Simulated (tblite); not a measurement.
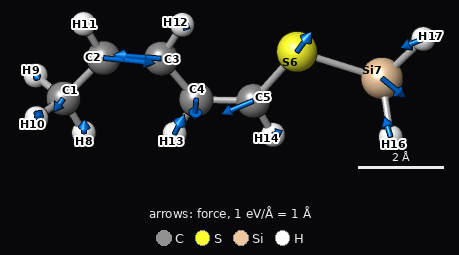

Starting geometry of C5H10SSi with the computed forces as blue arrows. Style: ball-and-stick. Shown at a tilt.

These are results of GFN2-xTB geometry optimisation, gas phase (tblite 0.8.0), not measurements. 

Is this structure relaxed? If not, where do the atoms go?

It isn't relaxed: the largest force vector, on a C atom, is 1.25 eV/Å. The final displacements have little in common with the starting forces (cosine between the two patterns 0.27). The energy falls by 12.3 kJ/mol in 32 geometry steps. The atom that moves furthest after the best rigid fit is an H atom (0.18 Å). By element the largest moves are H 0.18 Å, Si 0.08 Å, S 0.07 Å, C 0.06 Å. Among the contacts that change: H–Si 1.492 → 1.459 Å, H–Si 1.480 → 1.450 Å, C–S 1.735 → 1.760 Å, C–C 1.360 → 1.335 Å. Among the angles between lasting bonds that change: S–Si–H 109.9° → 102.9°, C–S–Si 105.4° → 100.7°, C–C–C 127.8° → 124.4°.

Run time: the GFN2-xTB geometry optimisation behind this (17 atoms in its input) took 0.27 s of wall time on one thread of Arm Neoverse V1, with a peak memory of 0.17 GiB. The host was shared, so the time is rough.
